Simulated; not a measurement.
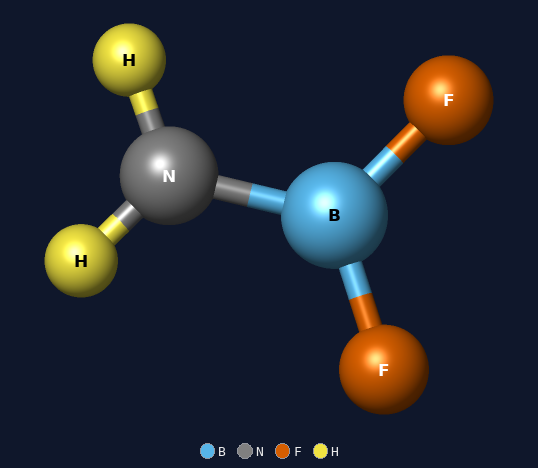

A ball-and-stick model of a molecule. Every bond is drawn as one stick, whatever its order.

Identify the structure.

The molecule is BF₂H₂N. All atoms lie on one plane. Coordination: 1 B trigonal planar; 1 N trigonal planar.

The parts below concern this one geometry. Atoms keep their numbers from picture to picture. Computed geometry: PBE0-D4/def2-TZVP optimisation.

Electronic properties

Properties computed with RKS PBE0-D4/def2-TZVPP.

Estimate the HOMO–LUMO gap.

Answer. 9.30 eV.

Give the HOMO energy (Kohn–Sham orbital) at this level.

Answer. −8.65 eV.

Vibrations

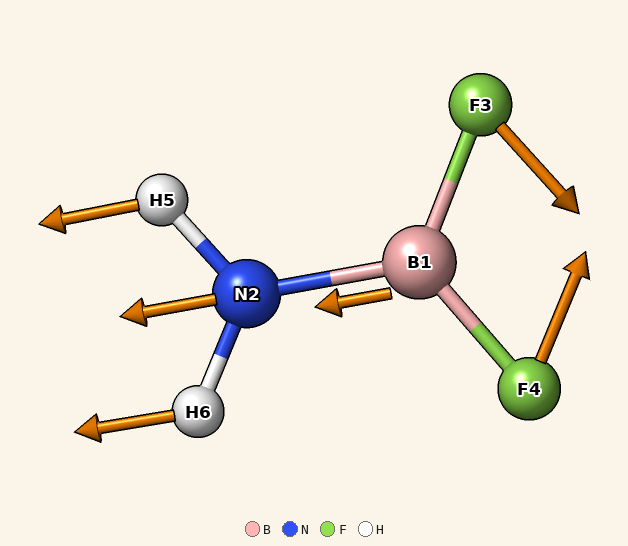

The arrows show one normal mode. Harmonic vibrations computed with RKS PBE0-D4/def2-TZVP at a stationary point of the same level.

Describe the motion.

Answer. Mostly F–B–F bending.

Estimate its harmonic wavenumber.

Answer. 473 cm⁻¹; it is mode 3 of 12 counted from the lowest.

Charges

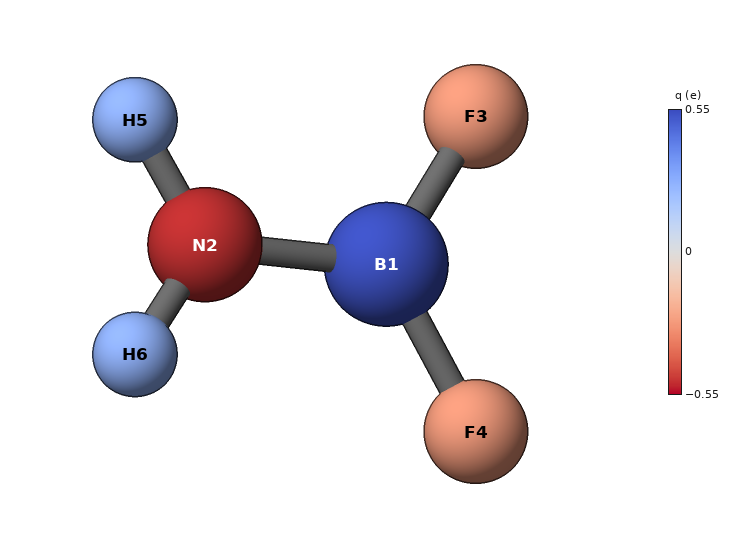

Atoms are coloured by their Mulliken charges. Method: RKS PBE0-D4/def2-TZVP.

Which atom carries the highest charge (most positive or least negative)?

Answer. B1 (0.53 e).

And the lowest?

Answer. N2 (−0.50 e).

Give the Mulliken charges atom by atom.

```csv
atom,value (e)
B1,0.53
N2,−0.50
F3,−0.27
F4,−0.27
H5,0.25
H6,0.25
```

Mulliken values depend strongly on the basis set and can even reverse the polarity of a bond.

Wall-clock times with 6 atoms in the input: PBE0-D4/def2-TZVPP, 2.1 s; PBE0-D4/def2-TZVP relaxation, 17 s; PBE0-D4/def2-TZVP vibrational analysis, 55 s. They ran on 4 threads of Intel Xeon at 2.5 GHz. Launch command: `dft run in.yaml --threads 4 --pin off --events-out ev --progress --plain --max-ram 9574MiB`. This isn't a like-for-like benchmark. The hosts were shared, so the times are rough. The program was a development build.
